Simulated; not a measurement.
**Dielectric response of KF (001) films**

How well do thin rocksalt KF (001) films screen a perpendicular field?

Calculated with an electronic-structure code; plane-wave DFT, PBE, built-in PAW, in the first sound run; inputs show where later runs differ.

## Step 1: The starting structure

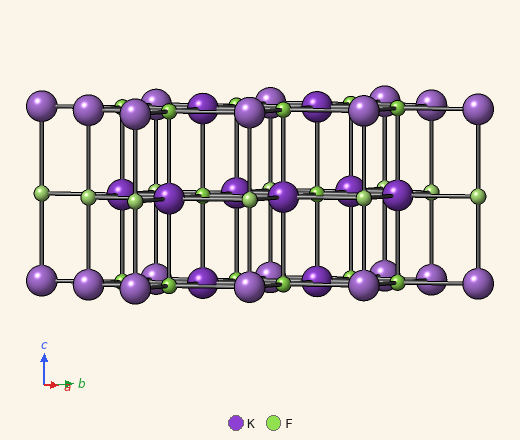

The starting structure, seen from the side, with the c axis up (potassium purple, fluorine green). 1×2×1 cells are drawn. Some periodic images of atoms are drawn too.

The cell holds 6 atoms: 3 K and 3 F. Its edges and angles: a = 3.783 Å, b = 3.783 Å, c = 23.350 Å, α = 90.0°, β = 90.0°, γ = 90.0°. It derives from KF (rocksalt KF). Vacuum lies along c.

## Step 2: Relaxation, 6 atoms, units 3

The structure is relaxed first, because levels and dipoles at a surface follow the positions of the outer atoms.

input.yaml reads:

```yaml
crystal:
  lattice:
    - [3.78302128, 0.0, 0.0]
    - [0.0, 3.78302128, 0.0]
    - [0.0, 0.0, 23.35]
  atoms:
    - { symbol: K, position: [0.5, 0.5, 0.3854389722] }
    - { symbol: F, position: [0.0, 0.0, 0.3854389722] }
    - { symbol: K, position: [0.0, 0.0, 0.5] }
    - { symbol: F, position: [0.5, 0.5, 0.5] }
    - { symbol: K, position: [0.5, 0.5, 0.6145610278] }
    - { symbol: F, position: [0.0, 0.0, 0.6145610278] }
kpoints:
  mp_grid: { grid: [8, 8, 1] }
hamiltonian:
  xc: pbe
scf:
  occupations: { method: fixed }
  convergence: { dr2_threshold: 1.0e-09 }
efield:
  axis: 3
  dipole_correction: true
  ramp_position: 0.97
  ramp_width: 0.06
relax:
  f_tol: 0.003
  max_steps: 100
output:
  write_potential: true
  write_density: true
  volumetric_format: npy
```

Started as:

```
$ dft run input.yaml --threads 4 --pin off --max-ram 8192MiB --backend cpu --events-out ev --progress --plain --runs-dir out
```

Numbers of over 12 decimals in the logs are rounded to 6 here.

The program printed:

```text
Engine: dft, aarch64-unknown-linux-gnu
Pseudopotentials: kind: paw
Pseudopotential: K, paw, valence charge 9, recommended cutoff 420 eV (normal), K.paw
Pseudopotential: F, paw, valence charge 7, recommended cutoff 420 eV (normal), F.paw
Functional definition: PBE
  parameter kappa = 0.804
  parameter beta = 0.066725
  exchange = pbe_x(kappa = kappa, mu = beta*pi^2/3)
  correlation = pbe_c(beta = beta)
Crystal: 6 atoms, lattice volume = 334.168 Å³
Basis set: ecut = 420 eV, 6495 PW (Γ), exchange–correlation on 54×54×320 points (8 copies of the dense FFT grid, shifted against one another)
Bands: 30, of which v1, the nominal top of the filled ones, is band 24 counted from 1 (23 counted from 0)
Symmetry: 8 space group operations
k-points: 15 of 64
Non-local potential: K, projectors of the file, l = 0: 3, l = 1: 2, l = 2: 2
Non-local potential: F, projectors of the file, l = 0: 2, l = 1: 2, l = 2: 1
PAW form: soft (Blöchl's): semilocal exchange-correlation on the pseudo side does not see the compensation charge
PAW one-centre angular grid: K, 110 points (default); XC on 64 Gauss nodes
PAW one-centre angular grid: F, 110 points (default); XC on 64 Gauss nodes
Initial density: superposition of atomic densities (neutral atoms: chi_scale 0, normalization atom), corrected by the library's trained network
Initial wavefunctions: pseudopotential atomic-orbital guess
Functional: x = pbe(κ = 0.804, μ = 0.219515), c = pbe(β = 0.066725)
SCF iter   1: F=—  HF=-7046.092686 eV  |F-HF|=—  |Δ(HF+E_count)|=         —  Δρ=6.11e-4  dr2=1.27e-3  ethr=1.77e-3  p=-0.000 e·Å  D=-5.82e-15 V/Å  ΔV_dip=0.00 eV  dr2_dipole=6.77e-10  V_vac-E_F(+/−)=6.02/6.02 eV  ⟨swp⟩=5.2  Hψ=1701  notcnv=0  defer=45
efield: sawtooth ramp at fractional position 0.9700 (set: `efield.ramp_position`, or a place that a band, a saddle search or an elastic batch's reference lends), width 0.0600; the density the first Hamiltonian is built on has a dipole p = -0.000 e·Å; the dipole correction subtracts the counter field D = -5.82e-15 V/Å, which shifts the + side's vacuum level by +0.00 eV against the − side's; the planar-averaged density in the ramp window peaks in size at 1.1e-6 e/Å³
preconditioner: auto → Resta (q_TF=auto, 1.974 Å⁻¹)  ε∞=1.8  [insulator: Δε(μ)=5.219 eV  Ē_g=14.982 eV  n_scr=42 (ndim 8)  ℏωp=13.2 eV  f_vac=0.642  ε∞_Penn≈1.8  vacuum switching on, ρ_ref=1.6e-2 e/Å³]
SCF iter   2: F=—  HF=-7046.092874 eV  |F-HF|=—  |Δ(HF+E_count)|=   1.88e-4  Δρ=4.22e-4  dr2=2.63e-4  ethr=2.66e-6  p=0.000 e·Å  D=8.25e-6 V/Å  ΔV_dip=-0.00 eV  dr2_dipole=2.13e-10  V_vac-E_F(+/−)=6.06/6.06 eV  ⟨swp⟩=3.5  Hψ=990  notcnv=0  defer=60
density mixer auto → msr1: gapped (density of states about μ 0.00 of a free-electron gas's, 42 screened modes)
SCF iter   3: F=—  HF=-7046.092962 eV  |F-HF|=—  |Δ(HF+E_count)|=   8.78e-5  Δρ=1.17e-4  dr2=3.66e-5  ethr=5.48e-7  p=0.000 e·Å  D=4.86e-6 V/Å  ΔV_dip=-0.00 eV  dr2_dipole=7.23e-11  V_vac-E_F(+/−)=6.06/6.06 eV  ⟨swp⟩=2.0  Hψ=774  notcnv=0  defer=55
SCF iter   4: F=—  HF=-7046.093084 eV  |F-HF|=—  |Δ(HF+E_count)|=   1.22e-4  Δρ=2.53e-5  dr2=1.51e-6  ethr=7.62e-8  p=-0.000 e·Å  D=-1.76e-6 V/Å  ΔV_dip=0.00 eV  dr2_dipole=8.78e-12  V_vac-E_F(+/−)=6.07/6.07 eV  ⟨swp⟩=2.9  Hψ=739  notcnv=0  defer=60
SCF iter   5: F=—  HF=-7046.092825 eV  |F-HF|=—  |Δ(HF+E_count)|=   2.59e-4  Δρ=7.40e-6  dr2=1.27e-7  ethr=3.14e-9  p=-0.000 e·Å  D=-1.07e-6 V/Å  ΔV_dip=0.00 eV  dr2_dipole=3.17e-12  V_vac-E_F(+/−)=6.07/6.07 eV  ⟨swp⟩=2.3  Hψ=796  notcnv=0  defer=60
SCF iter   6: F=—  HF=-7046.092825 eV  |F-HF|=—  |Δ(HF+E_count)|=   1.29e-7  Δρ=6.28e-6  dr2=8.42e-8  ethr=2.64e-10  p=0.000 e·Å  D=1.80e-7 V/Å  ΔV_dip=-0.00 eV  dr2_dipole=2.70e-13  V_vac-E_F(+/−)=6.07/6.07 eV  ⟨swp⟩=2.0  Hψ=729  notcnv=0  defer=60
SCF iter   7: F=—  HF=-7046.092825 eV  |F-HF|=—  |Δ(HF+E_count)|=   2.26e-8  Δρ=7.59e-7  dr2=1.15e-9  ethr=1.75e-10  p=-0.000 e·Å  D=-2.07e-8 V/Å  ΔV_dip=0.00 eV  dr2_dipole=1.14e-14  V_vac-E_F(+/−)=6.07/6.07 eV  ⟨swp⟩=2.0  Hψ=744  notcnv=0  defer=60
SCF iter   8: F=-7046.092825 eV  HF=-7046.092825 eV  |F-HF|=7.01e-10  |Δ(HF+E_count)|=   2.27e-9  Δρ=2.05e-7  dr2=6.41e-11  ethr=2.08e-12  p=-0.000 e·Å  D=-3.95e-8 V/Å  ΔV_dip=0.00 eV  dr2_dipole=6.22e-15  V_vac-E_F(+/−)=6.07/6.07 eV  ⟨swp⟩=6.1  Hψ=2200  notcnv=0
SCF 1 converged in 8 iterations: F = -7046.092825 eV  dr2 = 6.41e-11
  greatest PAW one-centre occupation: 0.988 electrons in one spin orbital (limit 2), on the K atom at site 2 (counted from 0), in its partial waves of l = 0
relax step   1: F+E_penalty+E_count = -7046.09282512 eV  Δ(F+E_penalty+E_count) = +0.000e0 eV  max|allowed force component| = 8.183e-2 eV/Å  Δτ_max = 0.0000 Å  (8 SCF iters, accepted)
Initial density: handed on by an earlier stage of this run
Initial wavefunctions: those handed on with the density
iter 1 solved again at ethr=1.05e-5 eV; its pass at ethr=3.10e-3 eV (dr2=5.05e-3 eV) is discarded
SCF iter   1: F=—  HF=-7046.093200 eV  |F-HF|=—  |Δ(HF+E_count)|=         —  Δρ=5.80e-4  dr2=4.89e-3  ethr=1.05e-5  p=-0.000 e·Å  D=-3.95e-8 V/Å  ΔV_dip=0.00 eV  dr2_dipole=4.13e-14  V_vac-E_F(+/−)=6.06/6.06 eV  ⟨swp⟩=2.3  Hψ=1743  notcnv=0  defer=60
efield: sawtooth ramp at fractional position 0.9700 (set: `efield.ramp_position`, or a place that a band, a saddle search or an elastic batch's reference lends), width 0.0600; the density the first Hamiltonian is built on has a dipole p = -0.000 e·Å; the dipole correction subtracts the counter field D = -3.95e-8 V/Å, which shifts the + side's vacuum level by +0.00 eV against the − side's; the planar-averaged density in the ramp window peaks in size at 2.1e-7 e/Å³
preconditioner: auto → Resta (q_TF=auto, 1.974 Å⁻¹)  ε∞=1.8  [insulator: Δε(μ)=5.063 eV  Ē_g=14.824 eV  n_scr=42 (ndim 8)  ℏωp=13.2 eV  f_vac=0.639  ε∞_Penn≈1.8  vacuum switching on, ρ_ref=1.6e-2 e/Å³]
SCF iter   2: F=—  HF=-7046.091783 eV  |F-HF|=—  |Δ(HF+E_count)|=   1.42e-3  Δρ=3.73e-4  dr2=1.26e-3  ethr=1.02e-5  p=0.000 e·Å  D=2.54e-8 V/Å  ΔV_dip=-0.00 eV  dr2_dipole=4.06e-16  V_vac-E_F(+/−)=5.95/5.95 eV  ⟨swp⟩=3.3  Hψ=610  notcnv=0  defer=60  κ⁻¹=1.0e0(r=1)
density mixer auto → broyden: gapped, where msr1 would fit the directions that read negative (density of states about μ 0.00 of a free-electron gas's, 42 screened modes)
SCF iter   3: F=—  HF=-7046.091555 eV  |F-HF|=—  |Δ(HF+E_count)|=   2.29e-4  Δρ=1.48e-4  dr2=5.98e-5  ethr=2.63e-6  p=0.000 e·Å  D=3.86e-8 V/Å  ΔV_dip=-0.00 eV  dr2_dipole=6.27e-17  V_vac-E_F(+/−)=5.84/5.84 eV  ⟨swp⟩=3.5  Hψ=756  notcnv=0  defer=60  κ⁻¹=5.9e-2(r=2)
[...]
SCF iter   5: F=—  HF=-7046.095660 eV  |F-HF|=—  |Δ(HF+E_count)|=   5.76e-6  Δρ=1.78e-5  dr2=5.54e-7  ethr=1.60e-8  p=-0.000 e·Å  D=-1.51e-8 V/Å  ΔV_dip=0.00 eV  dr2_dipole=1.07e-15  V_vac-E_F(+/−)=5.98/5.98 eV  ⟨swp⟩=2.0  Hψ=591  notcnv=0  defer=60  κ⁻¹=7.8e-4(r=4)
SCF iter   6: F=—  HF=-7046.095390 eV  |F-HF|=—  |Δ(HF+E_count)|=   2.71e-4  Δρ=3.30e-6  dr2=1.48e-8  ethr=1.15e-9  p=-0.000 e·Å  D=-3.26e-8 V/Å  ΔV_dip=0.00 eV  dr2_dipole=3.41e-15  V_vac-E_F(+/−)=5.98/5.98 eV  ⟨swp⟩=2.3  Hψ=724  notcnv=0  defer=44  κ⁻¹=2.3e-5(r=5)
SCF iter   7: F=—  HF=-7046.095390 eV  |F-HF|=—  |Δ(HF+E_count)|=   1.16e-8  Δρ=1.32e-6  dr2=2.96e-9  ethr=3.09e-11  p=-0.000 e·Å  D=-5.27e-8 V/Å  ΔV_dip=0.00 eV  dr2_dipole=2.31e-14  V_vac-E_F(+/−)=5.98/5.98 eV  ⟨swp⟩=2.9  Hψ=761  notcnv=0  defer=46  κ⁻¹=6.8e-6(r=6)
SCF iter   8: F=-7046.095390 eV  HF=-7046.095390 eV  |F-HF|=1.22e-10  |Δ(HF+E_count)|=   3.18e-9  Δρ=3.17e-7  dr2=1.33e-10  ethr=2.08e-12  p=-0.000 e·Å  D=-2.22e-9 V/Å  ΔV_dip=0.00 eV  dr2_dipole=2.11e-15  V_vac-E_F(+/−)=5.98/5.98 eV  ⟨swp⟩=7.1  Hψ=2276  notcnv=0
SCF 3 converged in 8 iterations: F = -7046.095390 eV  dr2 = 1.33e-10
relax step   3: F+E_penalty+E_count = -7046.09538952 eV  Δ(F+E_penalty+E_count) = -2.564e-3 eV  max|allowed force component| = 8.935e-3 eV/Å  Δτ_max = 0.0306 Å  (8 SCF iters, accepted)
[...]
relax step   4: F+E_penalty+E_count = -7046.09550959 eV  Δ(F+E_penalty+E_count) = -1.201e-4 eV  max|allowed force component| = 3.123e-3 eV/Å  Δτ_max = 0.0069 Å  (6 SCF iters, accepted)
SCF iter   1: F=—  HF=-7046.095789 eV  |F-HF|=—  |Δ(HF+E_count)|=         —  Δρ=5.00e-5  dr2=2.13e-5  ethr=2.20e-7  p=0.000 e·Å  D=2.93e-8 V/Å  ΔV_dip=-0.00 eV  dr2_dipole=2.46e-15  V_vac-E_F(+/−)=5.98/5.98 eV  ⟨swp⟩=2.1  Hψ=872  notcnv=0  defer=59
efield: sawtooth ramp at fractional position 0.9700 (set: `efield.ramp_position`, or a place that a band, a saddle search or an elastic batch's reference lends), width 0.0600; the density the first Hamiltonian is built on has a dipole p = 0.000 e·Å; the dipole correction subtracts the counter field D = 2.93e-8 V/Å, which shifts the + side's vacuum level by -0.00 eV against the − side's; the planar-averaged density in the ramp window peaks in size at 1.7e-7 e/Å³
preconditioner: auto → Resta (q_TF=auto, 1.974 Å⁻¹)  ε∞=1.8  [insulator: Δε(μ)=5.175 eV  Ē_g=14.888 eV  n_scr=42 (ndim 8)  ℏωp=13.2 eV  f_vac=0.639  ε∞_Penn≈1.8  vacuum switching on, ρ_ref=1.6e-2 e/Å³]
SCF iter   2: F=—  HF=-7046.095781 eV  |F-HF|=—  |Δ(HF+E_count)|=   7.74e-6  Δρ=2.08e-5  dr2=3.07e-6  ethr=4.43e-8  p=0.000 e·Å  D=4.82e-8 V/Å  ΔV_dip=-0.00 eV  dr2_dipole=1.28e-14  V_vac-E_F(+/−)=5.98/5.98 eV  ⟨swp⟩=2.0  Hψ=672  notcnv=0  defer=26  κ⁻¹=1.0e0(r=1)
density mixer auto → broyden: gapped, where msr1 would fit the directions that read negative (density of states about μ 0.00 of a free-electron gas's, 42 screened modes)
SCF iter   3: F=—  HF=-7046.095514 eV  |F-HF|=—  |Δ(HF+E_count)|=   2.67e-4  Δρ=5.95e-6  dr2=8.92e-8  ethr=6.39e-9  p=-0.000 e·Å  D=-4.24e-9 V/Å  ΔV_dip=0.00 eV  dr2_dipole=3.34e-16  V_vac-E_F(+/−)=5.98/5.98 eV  ⟨swp⟩=2.0  Hψ=545  notcnv=0  defer=23  κ⁻¹=2.3e-2(r=2)
SCF iter   4: F=—  HF=-7046.095514 eV  |F-HF|=—  |Δ(HF+E_count)|=   1.85e-8  Δρ=2.45e-6  dr2=1.08e-8  ethr=1.86e-10  p=0.000 e·Å  D=1.57e-9 V/Å  ΔV_dip=-0.00 eV  dr2_dipole=1.14e-15  V_vac-E_F(+/−)=5.98/5.98 eV  ⟨swp⟩=2.0  Hψ=690  notcnv=0  defer=25  κ⁻¹=3.5e-3(r=3)
SCF iter   5: F=—  HF=-7046.095514 eV  |F-HF|=—  |Δ(HF+E_count)|=   2.10e-9  Δρ=1.01e-6  dr2=1.57e-9  ethr=2.25e-11  p=0.000 e·Å  D=1.24e-8 V/Å  ΔV_dip=-0.00 eV  dr2_dipole=5.69e-16  V_vac-E_F(+/−)=5.98/5.98 eV  ⟨swp⟩=2.0  Hψ=730  notcnv=0  defer=30  κ⁻¹=3.1e-4(r=4)
SCF iter   6: F=-7046.095514 eV  HF=-7046.095514 eV  |F-HF|=1.49e-10  |Δ(HF+E_count)|=  8.57e-10  Δρ=2.03e-7  dr2=3.69e-11  ethr=2.08e-12  p=0.000 e·Å  D=2.54e-8 V/Å  ΔV_dip=-0.00 eV  dr2_dipole=7.56e-15  V_vac-E_F(+/−)=5.98/5.98 eV  ⟨swp⟩=6.1  Hψ=2113  notcnv=0
SCF 5 converged in 6 iterations: F = -7046.095514 eV  dr2 = 3.69e-11
relax step   5: F+E_penalty+E_count = -7046.09551410 eV  Δ(F+E_penalty+E_count) = -4.510e-6 eV  max|allowed force component| = 2.481e-4 eV/Å  Δτ_max = 0.0016 Å  (6 SCF iters, accepted)
NSCF: frozen V_eff on 15 k-points
the band table was solved once a step of the walk had ended and its energy, with any forces and stress, was formed, with the checks that follow a solve (2815 applications of the Hamiltonian). They found nothing against the state; the energy, forces and stress were not computed again (output.eigenvalues in the input reference)
WARN: The output density's exchange-correlation potential varies sharply where the density is thin. Do not read a vacuum level from v_tot or v_xc, or from such a field of the output density. On a cell that repeats whose density bears no net charge and no dipole along the vacuum's axis use v_es (v_loc + v_h of the components); under efield.dipole_correction with no amplitude use v_es + v_field, which holds any externa [...]
SCF converged after 6 iterations
Stability not checked: this state was not tested for a lower state beside it, because the mixer in use, unlike msr1, does not test its closes by its own steps (another_mixer; see scf.mixing.algorithm and scf.lower_state_search)
Free energy (F): -7046.095514 eV
Harris-Foulkes:  -7046.095514 eV  (|F-HF|=1.49e-10)
Internal energy: -7046.095514 eV  (E = F + TS)
E sigma→0 (E₀):  -7046.095514 eV
Fermi energy:    -3.383265 eV
Dipole field:    D = 0.000000 V/Å  (p = 0.000000 e·Å, saw-weighted, corrected)
Work function:   Φ+ = 5.9834 eV   Φ− = 5.9833 eV
Levels:          The Fermi level and band energies are counted from a zero that moves with the ramp; work functions are not
--- Per-component energies (eV) ---
  E_band       = -617.067954
  E_kinetic    = 1384.782213
  E_local      = -28677.988346  (includes V_loc(G=0)·N_el)
  E_nonlocal   = 257.653883
  E_hartree    = 13754.244641
  E_xc         = -648.663719
  E_vxc        = -806.242004  (∫ρ·V_xc dr)
  E_paw        = -2946.293802  (= ΣΔE_a)
  E_vpaw       = -283.768930  (= ΣTr[D̂ρ^β])
  E_aug_tail   = 0.006179  (compensation charges beyond the density's cutoff)
  E_efield     = 0.000000  (sawtooth field / dipole correction)
  E_vefield    = -0.000000  (∫n·V_field dr)
  E_ewald      = 9830.163436
  E_smearing   = -0.000000  (= −TS)
  E_closure    = -0.000000  (closes the sum)
  Σ components = -7046.095514   (vs F -7046.095514, Δ=0.00e0)
--- Forces (eV/Å), atoms counted from 1 ---
  atom   1  K      0.00000000     0.00000000    -0.00024818
  atom   2  F     -0.00000000     0.00000000     0.00014282
  atom   3  K     -0.00000000     0.00000000     0.00000035
  atom   4  F      0.00000000     0.00000000    -0.00000018
  atom   5  K     -0.00000000     0.00000000     0.00024712
  atom   6  F      0.00000000     0.00000000    -0.00014247
  max |Σ_I F_I| component: 5.27e-7 eV/Å
--- Band table (eV; the first three rows and the last of 15) ---
  k-point 0: bands = [... 20 lower, -3.3958, -3.3958, -3.3833, -3.3833, 1.7983, 1.9544, 2.7639, 3.5042, ... 2 higher]
  k-point 1: bands = [... 20 lower, -3.4822, -3.4678, -3.4400, -3.4280, 1.9894, 2.1244, 2.9441, 3.6807, ... 2 higher]
  k-point 2: bands = [... 20 lower, -3.6424, -3.5453, -3.5342, -3.5043, 2.5198, 2.6154, 3.4647, 4.1893, ... 2 higher]
  k-point 14: bands = [... 20 lower, -3.5227, -3.4881, -3.4881, -3.4285, 4.9299, 4.9299, 5.6788, 5.6788, ... 2 higher]
--- Relaxed structure (5 steps of the walk, 4 accepted, 0 SCFs on fresh bases) ---
  F+E_penalty+E_count = -7046.09551410 eV   max|allowed force component| = 2.481e-4 eV/Å
  atoms:
    - { symbol: K, position: [0.5, 0.5, 0.383806] }
    - { symbol: F, position: [0, 0.0, 0.384699] }
    - { symbol: K, position: [0, 0.0, 0.500000] }
    - { symbol: F, position: [0.5, 0.5, 0.500000] }
    - { symbol: K, position: [0.5, 0.5, 0.616194] }
    - { symbol: F, position: [0, 0.0, 0.615301] }
```

Wall time 15 s (4 threads of Arm Neoverse V1, shared host); peak memory 0.58 GiB.

The steps of the relaxation:

| step | energy less that of the first step (eV) | largest force component (eV/Å) |
| --- | --- | --- |
| 1 | 0.0000 | 0.0818 |
| 2 | 0.0015 | 0.1018 |
| 3 | -0.0026 | 0.0089 |
| 4 | -0.0027 | 0.0031 |
| 5 | -0.0027 | 0.0002 |

Relaxation step 2 was tried and not accepted.

Forces are held to the 8 operations that the run works with; a distortion that breaks them can't arise in this run.

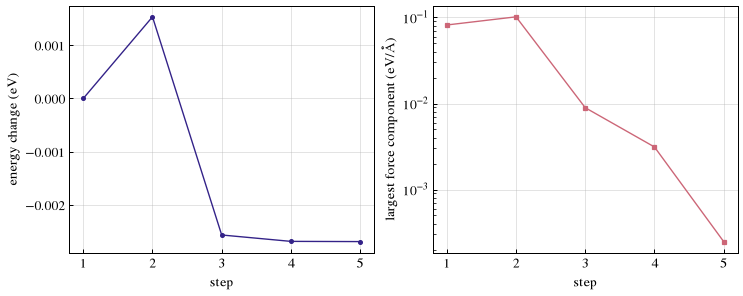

Energy and largest force along the relaxation.

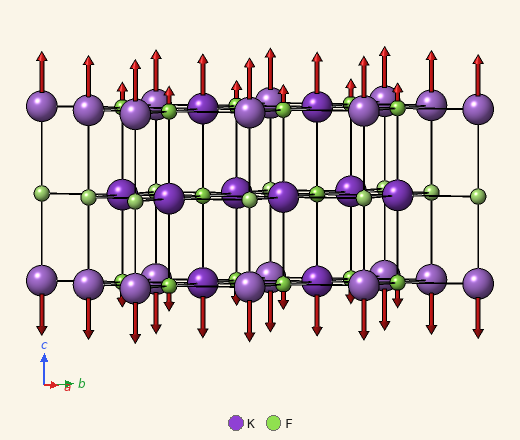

Displacements in the relaxation, exaggerated; the longest in the cell stands for 0.04 Å. 1×2×1 cells are drawn. Some periodic images of atoms are drawn too.

The atoms that moved most (Å):

| atom | dx | dy | dz | length |
| --- | --- | --- | --- | --- |
| K5 | 0.000 | 0.000 | 0.038 | 0.038 |
| K1 | 0.000 | 0.000 | -0.038 | 0.038 |
| F2 | 0.000 | 0.000 | -0.017 | 0.017 |
| F6 | 0.000 | 0.000 | 0.017 | 0.017 |

The relaxed structure:

```xyz
6
Lattice="3.7830 0.0000 0.0000 0.0000 3.7830 0.0000 0.0000 0.0000 23.3500" Properties=species:S:1:pos:R:3
K     1.8915    1.8915    8.9619
F     0.0000    0.0000    8.9827
K     0.0000    0.0000   11.6750
F     1.8915    1.8915   11.6750
K     1.8915    1.8915   14.3881
F     0.0000    0.0000   14.3673
```

This step gave:

| Property | Result |
| --- | --- |
| gap on the k-mesh | 5.182 eV |
| dipole along the normal | 2.14e-7 e·Å |
| ionisation energy, upper face | 5.983 eV |
| electron affinity, upper face | 0.8018 eV |

Running mean over 2.675 Å of the planar mean; the ramp of the sawtooth is left out. Table of electron's electrostatic potential energy less the highest filled level by z:

| z (Å) | electron's electrostatic potential energy less the highest filled level (eV) |
| --- | --- |
| 3 | 5.98 |
| 4 | 5.98 |
| 5 | 5.98 |
| 6 | 5.97 |
| 7 | 5.60 |
| 8 | 2.21 |
| 9 | 1.26 |
| 10 | 1.34 |
| 11 | 1.30 |
| 12 | 1.27 |
| 13 | 1.37 |
| 14 | 1.25 |
| 15 | 1.50 |
| 16 | 4.71 |
| 17 | 5.94 |
| 18 | 5.98 |
| 19 | 5.98 |
| 20 | 5.98 |

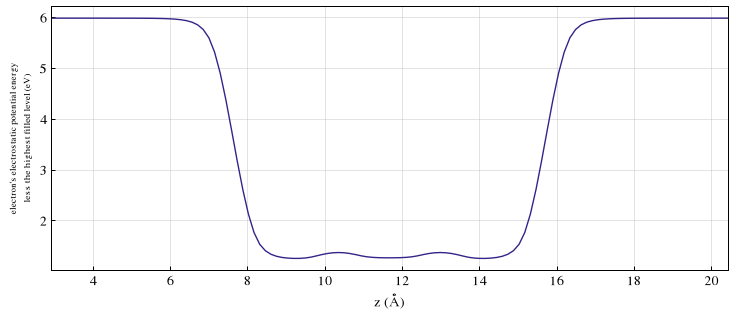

Electron's electrostatic potential energy less the highest filled level against z.

The relaxation took 5 steps and lowered the energy by 0.0027 eV; the largest force on the free atoms ends at 2.5e-4 eV/Å.

The gap is 5.18 eV, with the valence edge 5.98 eV and the conduction edge 0.80 eV under the upper vacuum level.

(Part 1 of 6 ends here.)

[Logs are printed without paths, hosts, clocks, repeated set-up lines and the standing remarks that a program may print on its own settings, such as how far it seeks lower states.]

[Hosts, paths, dates, database ids (printed as entryN), source tags and the programs' standing remarks are cut or masked in the printed files.]

[Maps of the electrostatic potential energy from the program leave out the sawtooth potential of an applied field or a dipole correction, so their vacuum need not be flat; planar profiles and work functions include it.]
